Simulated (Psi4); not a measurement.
**Run report: CH$_{5}$Si, single-point calculation**

The run: single-point calculation of CH$_{5}$Si, multiplicity 2, SMILES C[SiH2]. Method and program: MP2/def2-TZVPD, UHF, ddCOSMO solvent ethanol (Psi4 1.11).

The geometry comes from this level: PBE0-D4/def2-TZVP (4 decimals).

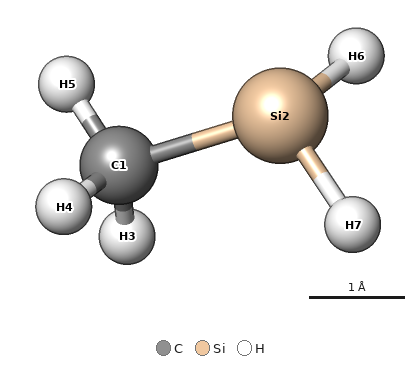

*The structure as given in the input (ball-and-stick view, seen at a tilt; atoms are numbered from 1 in the order of the input).*

Bond lengths as drawn: C–H 1.09 Å, C–Si 1.87 Å and H–Si 1.49 Å.

## The input (ch5si_ase.py)
```python
import numpy as np
from ase.calculators.psi4 import Psi4
from ase.io import read

mol = read('ch5si.sdf')
calc = Psi4(atoms=mol, method='mp2', basis='def2-TZVPD', memory='1600MB', num_threads=1, charge=0, multiplicity=2, label='calc', reference='uhf')
calc.psi4.set_options({'freeze_core': True, 'mp2_type': 'df', 'ddx': True, 'ddx_model': 'cosmo', 'ddx_solvent': 'ethanol', 'ddx_radii_set': 'uff'})
mol.calc = calc

print(f'energy: {mol.get_potential_energy():.6f} eV')
```

## File ch5si.sdf
```

     RDKit          3D

  7  6  0  0  0  0  0  0  0  0999 V2000
   -0.1226   -0.8032    0.0952 C   0  0  0  0  0  0  0  0  0  0  0  0
    0.1762    1.0348    0.3140 Si  0  0  0  0  0  3  0  0  0  0  0  0
   -0.2048   -1.0549   -0.9666 H   0  0  0  0  0  0  0  0  0  0  0  0
    0.6992   -1.3833    0.5195 H   0  0  0  0  0  0  0  0  0  0  0  0
   -1.0471   -1.1077    0.5895 H   0  0  0  0  0  0  0  0  0  0  0  0
   -0.9515    1.8464   -0.2257 H   0  0  0  0  0  0  0  0  0  0  0  0
    1.4506    1.4680   -0.3260 H   0  0  0  0  0  0  0  0  0  0  0  0
  2  1  1  0
  3  1  1  0
  4  1  1  0
  5  1  1  0
  6  2  1  0
  7  2  1  0
M  RAD  1   2   2
M  END
$$$$
```

Launched with:
```bash
python ch5si_ase.py
```

## Output
```
SCF Algorithm Type (re)set to DF.
  PCM or DDX continuum solvation does not make use of molecular symmetry: further calculations in C1 point group.

   => Loading Basis Set <=

    Name: DEF2-TZVPD
    Role: ORBITAL
    Keyword: BASIS

         ---------------------------------------------------------
                                   SCF
                              UHF Reference
                        1 Threads,   1525 MiB Core
         ---------------------------------------------------------

  ==> Geometry <==

    Molecular point group: c1
    Full point group: C1

    Geometry (in Angstrom), charge = 0, multiplicity = 2:

       Center              X                  Y                   Z               Mass
    ------------   -----------------  -----------------  -----------------  -----------------
         C           -0.198224469615    -1.227022422544    -0.116161320857    12.000000000000
         SI           0.100575530385     0.610977577456     0.102638679143    27.976926534650
         H           -0.280424469615    -1.478722422544    -1.177961320857     1.007825032230
         H            0.623575530385    -1.807122422544     0.308138679143     1.007825032230
         H           -1.122724469615    -1.531522422544     0.378138679143     1.007825032230
         H           -1.027124469615     1.422577577456    -0.437061320857     1.007825032230
         H            1.374975530385     1.044177577456    -0.537361320857     1.007825032230

  Running in c1 symmetry.

  Rotational constants: A =      2.43780  B =      0.39214  C =      0.37297 [cm^-1]
  Rotational constants: A =  73083.40454  B =  11756.09873  C =  11181.40583 [MHz]
  Nuclear repulsion =   55.683077117445883

  Charge       = 0
  Multiplicity = 2
  Electrons    = 25
  Nalpha       = 13
  Nbeta        = 12

  ==> Algorithm <==

  SCF Algorithm Type is DF.
  DIIS enabled.
  MOM disabled.
  Fractional occupation disabled.
  Guess Type is SAD.
  Energy threshold   = 1.00e-08
  Density threshold  = 1.00e-08
  Integral threshold = 1.00e-12

  ==> Primary Basis <==

  Basis Set: DEF2-TZVPD
    Blend: DEF2-TZVPD
    Number of shells: 53
    Number of basis functions: 125
    Number of Cartesian functions: 137
    Spherical Harmonics?: true
    Max angular momentum: 3

   => Loading Basis Set <=

    Name: (DEF2-TZVPD AUX)
    Role: JKFIT
    Keyword: DF_BASIS_SCF

  +----------------------------------------------------------------+
  |                                                                |
  |                        888      888 Y8b    d8Y                 |
  |                        888      888  Y8b  d8Y                  |
  |                        888      888   Y8888Y                   |
  |                    .d88888  .d88888    Y88Y                    |
  |                   d88  888 d88  888    d88b                    |
  |                   888  888 888  888   d8888b                   |
  |                   Y88b 888 Y88b 888  d8Y  Y8b                  |
  |                     Y88888   Y88888 d8Y    Y8b                 |
  |                                                                |
  |                              |
  |                         Version: 0.7.0                         |
  |                                                                |
  +----------------------------------------------------------------+
    enable_fmm              = True
    eta                     = 0.1
    fmm_local_lmax          = 6
    fmm_multipole_lmax      = 9
    incore                  = False
    jacobi_n_diis           = 20
    lmax                    = 9
    logfile                 =
    maxiter                 = 100
    n_lebedev               = 302
    n_proc                  = 1
    shift                   = -1.0
    solvent_kappa           = 0.0
    solvent_epsilon         = 24.852
    solvent_epsilon_optical = 1.847
    tol                     = 1e-08

    DDX numerical integration setup:

    dft_block_scheme     = ATOMIC
    dft_nuclear_scheme   = BECKE
    dft_pruning_scheme   = ROBUST
    dft_radial_points    = 35
    dft_radial_scheme    = BECKE
    dft_spherical_points = 110

    Cavity sphere setup (in Angstrom):

    Charge       X            Y            Z          Radius
    ------   ----------   ----------   ----------   ----------
      6.00    -0.198224    -1.227022    -0.116161     2.118050
     14.00     0.100576     0.610978     0.102639     2.362250
      1.00    -0.280424    -1.478722    -1.177961     1.587300
      1.00     0.623576    -1.807122     0.308139     1.587300
      1.00    -1.122724    -1.531522     0.378139     1.587300
      1.00    -1.027124     1.422578    -0.437061     1.587300
      1.00     1.374976     1.044178    -0.537361     1.587300

    Cavity sphere setup (in Bohr):

    Charge       X            Y            Z          Radius
    ------   ----------   ----------   ----------   ----------
      6.00    -0.374590    -2.318736    -0.219513     4.002534
     14.00     0.190060     1.154580     0.193959     4.464006
      1.00    -0.529925    -2.794380    -2.226024     2.999562
      1.00     1.178387    -3.414966     0.582298     2.999562
      1.00    -2.121642    -2.894158     0.714579     2.999562
      1.00    -1.940984     2.688282    -0.825926     2.999562
      1.00     2.598327     1.973210    -1.015466     2.999562

  ==> Integral Setup <==

  DFHelper Memory: AOs need 0.038 GiB; user supplied 1.118 GiB.
  SCF_SUBTYPE=INCORE selected. In-core MEM_DF algorithm will be used.
  Using in-core AOs.

  ==> MemDFJK: Density-Fitted J/K Matrices <==

    J tasked:                   Yes
    K tasked:                   Yes
    wK tasked:                   No
    Memory [MiB]:              1144
    Algorithm:                 Core
    Schwarz Cutoff:           1E-12
    Mask sparsity (%):       0.1280
    Fitting Condition:        1E-10

   => Auxiliary Basis Set <=

  Basis Set: (DEF2-TZVPD AUX)
    Blend: DEF2-UNIVERSAL-JKFIT
    Number of shells: 93
    Number of basis functions: 293
    Number of Cartesian functions: 344
    Spherical Harmonics?: true
    Max angular momentum: 4

  Minimum eigenvalue in the overlap matrix is 3.9313282197E-05.
  Reciprocal condition number of the overlap matrix is 4.1315826285E-06.
    Using symmetric orthogonalization.

  ==> Pre-Iterations <==

  SCF Guess: Superposition of Atomic Densities via on-the-fly atomic UHF (no occupation information).

   -------------------------
    Irrep   Nso     Nmo
   -------------------------
     A        125     125
   -------------------------
    Total     125     125
   -------------------------

  ==> Iterations <==

                           Total Energy        Delta E     RMS |[F,P]|

   @DF-UHF iter SAD:  -329.02988049184682   -3.29030e+02   0.00000e+00
   @DF-UHF iter   1:  -329.60902389008021   -5.79143e-01   3.00567e-03 ADIIS/DIIS
   @DF-UHF iter   2:  -329.68168500954960   -7.26611e-02   1.27756e-03 ADIIS/DIIS
   @DF-UHF iter   3:  -329.69649561807466   -1.48106e-02   2.92883e-04 ADIIS/DIIS
   @DF-UHF iter   4:  -329.69877933612355   -2.28372e-03   8.05508e-05 DIIS
   @DF-UHF iter   5:  -329.69897937497967   -2.00039e-04   2.94311e-05 DIIS
   @DF-UHF iter   6:  -329.69901565726167   -3.62823e-05   9.31013e-06 DIIS
   @DF-UHF iter   7:  -329.69901969564705   -4.03839e-06   2.88829e-06 DIIS
   @DF-UHF iter   8:  -329.69902001748750   -3.21840e-07   9.62808e-07 DIIS
   @DF-UHF iter   9:  -329.69902005053791   -3.30504e-08   3.38650e-07 DIIS
   @DF-UHF iter  10:  -329.69902005464701   -4.10910e-09   1.37399e-07 DIIS
   @DF-UHF iter  11:  -329.69902005541280   -7.65795e-10   5.06164e-08 DIIS
   @DF-UHF iter  12:  -329.69902005551853   -1.05729e-10   1.29673e-08 DIIS
   @DF-UHF iter  13:  -329.69902005552518   -6.65068e-12   4.40847e-09 DIIS
  Energy and wave function converged.

  ==> Post-Iterations <==

   @Spin Contamination Metric:   4.119931246E-03
   @S^2 Expected:                7.500000000E-01
   @S^2 Observed:                7.541199312E-01
   @S   Expected:                5.000000000E-01
   @S   Observed:                5.000000000E-01

    Orbital Energies [Eh]
    ---------------------

    Alpha Occupied:

       1A    -68.774344     2A    -11.209675     3A     -6.124903
       4A     -4.237905     5A     -4.228076     6A     -4.227829
       7A     -0.948945     8A     -0.692209     9A     -0.563777
      10A     -0.562268    11A     -0.474937    12A     -0.460606
      13A     -0.322225

    Alpha Virtual:

      14A      0.040736    15A      0.077294    16A      0.119829
      17A      0.128195    18A      0.134069    19A      0.145384
      20A      0.158221    21A      0.160619    22A      0.163293
      23A      0.198171    24A      0.200148    25A      0.211995
      26A      0.236124    27A      0.253662    28A      0.257352
      29A      0.268700    30A      0.281048    31A      0.304010
      32A      0.323997    33A      0.326880    34A      0.348505
      35A      0.357718    36A      0.375230    37A      0.380430
      38A      0.396229    39A      0.402917    40A      0.415094
      41A      0.419707    42A      0.422442    43A      0.443926
      44A      0.461203    45A      0.483178    46A      0.498752
      47A      0.517487    48A      0.553052    49A      0.562277
      50A      0.577065    51A      0.589381    52A      0.593480
      53A      0.609765    54A      0.610862    55A      0.686528
      56A      0.705312    57A      0.738169    58A      0.752838
      59A      0.791498    60A      0.864826    61A      0.887604
      62A      0.890844    63A      0.919626    64A      0.922730
      65A      1.061919    66A      1.063400    67A      1.191990
      68A      1.206495    69A      1.226302    70A      1.230637
      71A      1.352860    72A      1.357179    73A      1.396596
      74A      1.422762    75A      1.430145    76A      1.484998
      77A      1.508669    78A      1.522744    79A      1.531563
      80A      1.641446    81A      1.667129    82A      1.743719
      83A      1.780537    84A      1.886736    85A      1.946448
      86A      2.027356    87A      2.036905    88A      2.044186
      89A      2.139223    90A      2.242352    91A      2.255651
      92A      2.264488    93A      2.299144    94A      2.384101
      95A      2.407898    96A      2.451919    97A      2.696015
      98A      2.760239    99A      2.777952   100A      2.786316
     101A      2.790678   102A      2.816398   103A      2.858318
     104A      2.982328   105A      2.989748   106A      3.154045
     107A      3.251320   108A      3.299639   109A      3.525135
     110A      3.539296   111A      3.665091   112A      3.671735
     113A      3.679938   114A      3.694336   115A      3.973956
     116A      3.979144   117A      3.982641   118A      4.712835
     119A      4.718727   120A      4.877864   121A      6.807289
     122A      6.908712   123A      7.118719   124A     11.455112
     125A     23.412786

    Beta Occupied:

       1A    -68.768141     2A    -11.209165     3A     -6.116368
       4A     -4.224074     5A     -4.223796     6A     -4.215088
       7A     -0.943355     8A     -0.651009     9A     -0.561666
      10A     -0.552193    11A     -0.466970    12A     -0.452992

    Beta Virtual:

      13A      0.038292    14A      0.055833    15A      0.082792
      16A      0.132363    17A      0.132641    18A      0.142802
      19A      0.148955    20A      0.163190    21A      0.164950
      22A      0.178836    23A      0.201890    24A      0.206086
      25A      0.239833    26A      0.247231    27A      0.254982
      28A      0.265004    29A      0.275786    30A      0.300154
      31A      0.312551    32A      0.330155    33A      0.334552
      34A      0.355322    35A      0.372031    36A      0.379396
      37A      0.385172    38A      0.401555    39A      0.412441
      40A      0.416719    41A      0.421869    42A      0.426758
      43A      0.448637    44A      0.465325    45A      0.492392
      46A      0.501843    47A      0.519029    48A      0.555506
      49A      0.585059    50A      0.586921    51A      0.598721
      52A      0.613409    53A      0.619706    54A      0.627326
      55A      0.707505    56A      0.723170    57A      0.740837
      58A      0.771160    59A      0.797201    60A      0.874706
      61A      0.889655    62A      0.896388    63A      0.927065
      64A      0.929823    65A      1.063420    66A      1.072632
      67A      1.203437    68A      1.217467    69A      1.231946
      70A      1.254553    71A      1.364741    72A      1.368256
      73A      1.407852    74A      1.444977    75A      1.449066
      76A      1.505655    77A      1.512390    78A      1.534215
      79A      1.549249    80A      1.651831    81A      1.675531
      82A      1.769283    83A      1.788388    84A      1.887886
      85A      1.957170    86A      2.028077    87A      2.038938
      88A      2.045987    89A      2.144661    90A      2.244545
      91A      2.261660    92A      2.268127    93A      2.302413
      94A      2.386835    95A      2.409292    96A      2.453320
      97A      2.699822    98A      2.763987    99A      2.779785
     100A      2.787781   101A      2.792272   102A      2.818680
     103A      2.860499   104A      2.984151   105A      2.990190
     106A      3.156547   107A      3.252631   108A      3.301746
     109A      3.525909   110A      3.540404   111A      3.666381
     112A      3.673185   113A      3.680321   114A      3.695289
     115A      3.974824   116A      3.980345   117A      3.983045
     118A      4.714147   119A      4.718985   120A      4.878440
     121A      6.826268   122A      6.912321   123A      7.123559
     124A     11.464722   125A     23.413225

    Final Occupation by Irrep:
              A
    DOCC [    12 ]
    SOCC [     1 ]
    NA   [    13 ]
    NB   [    12 ]

  @DF-UHF Final Energy:  -329.69902005552518

   => Energetics <=

    Nuclear Repulsion Energy =             55.6830771174458832
    One-Electron Energy =                -565.4784466799858365
    Two-Electron Energy =                 180.0977265499530517
    DD Solvation Energy =                 -0.0013770429382675
    Total Energy =                       -329.6990200555251818

  UHF NO Occupations:
  HONO-2 :   11  A 1.9997990
  HONO-1 :   12  A 1.9983946
  HONO-0 :   13  A 1.0000000
  LUNO+0 :   14  A 0.0016054
  LUNO+1 :   15  A 0.0002010
  LUNO+2 :   16  A 0.0001798
  LUNO+3 :   17  A 0.0000636

Computation Completed

Properties will be evaluated at   0.000000,   0.000000,   0.000000 [a0]

Properties computed using the SCF density matrix

 Multipole Moments:

 ------------------------------------------------------------------------------------
     Multipole            Electronic (a.u.)      Nuclear  (a.u.)        Total (a.u.)
 ------------------------------------------------------------------------------------

 L = 1.  Multiply by 2.5417464519 to convert [e a0] to [Debye]
 Dipole X            :          0.3353010           -0.4025339           -0.0672329
 Dipole Y            :          1.7819847           -2.1903070           -0.4083223
 Dipole Z            :          1.2918808           -1.3721925           -0.0803117
 Magnitude           :                                                    0.4215416

 ------------------------------------------------------------------------------------

	total time  =         11 seconds =       0.18 minutes

  //>>>>>>>>>>>>>>>>>>>>>>>>>>>>>>>>>>>//
  //               DFMP2               //
  //<<<<<<<<<<<<<<<<<<<<<<<<<<<<<<<<<<<//

   => Loading Basis Set <=

    Name: (DEF2-TZVPD AUX)
    Role: RIFIT
    Keyword: DF_BASIS_MP2

	 --------------------------------------------------------
	                          DF-MP2
	      2nd-Order Density-Fitted Moller-Plesset Theory
	              UMP2 Wavefunction,   1 Threads

	 --------------------------------------------------------

	 --------------------------------------------------------
	                 NBF =   125, NAUX =   341
	 --------------------------------------------------------
	   CLASS    FOCC     OCC    AOCC    AVIR     VIR    FVIR
	   ALPHA       6      13       7     112     112       0
	    BETA       6      12       6     113     113       0
	 --------------------------------------------------------

	-----------------------------------------------------------
	 ==================> DF-MP2 Energies <====================
	-----------------------------------------------------------
	 Reference Energy          =    -329.6990200555251818 [Eh]
	 Singles Energy            =      -0.0000000000000000 [Eh]
	 Same-Spin Energy          =      -0.0535681462170684 [Eh]
	 Opposite-Spin Energy      =      -0.2246547406012004 [Eh]
	 Correlation Energy        =      -0.2782228868182688 [Eh]
	 Total Energy              =    -329.9772429423434232 [Eh]
	-----------------------------------------------------------
	 ================> DF-SCS-MP2 Energies <==================
	-----------------------------------------------------------
	 SCS Same-Spin Scale       =       0.3333333333333333 [-]
	 SCS Opposite-Spin Scale   =       1.2000000000000000 [-]
	 SCS Same-Spin Energy      =      -0.0178560487390228 [Eh]
	 SCS Opposite-Spin Energy  =      -0.2695856887214405 [Eh]
	 SCS Correlation Energy    =      -0.2874417374604633 [Eh]
	 SCS Total Energy          =    -329.9864617929856649 [Eh]
	-----------------------------------------------------------

	total time  =          0 seconds =       0.00 minutes
```

## Standard output
```
energy: -8979.138137 eV
```

## Results in brief

| quantity | value |
| --- | --- |
| outcome | converged |
| total energy | −329.977243 hartree |
| SCF energy | −329.699020 hartree |
| MP2 energy | −329.977243 hartree |
| correlation energy | −0.278223 hartree |
| solvation energy | −0.001377 hartree |
| basis functions | 125 |
| ⟨S²⟩ | 0.754 |
| hardware | 1 thread of Intel Xeon @ 2.60GHz (Ice Lake), 24 GiB of memory available, shared host |
| wall time | 13 s |
| peak memory | 0.27 GiB |
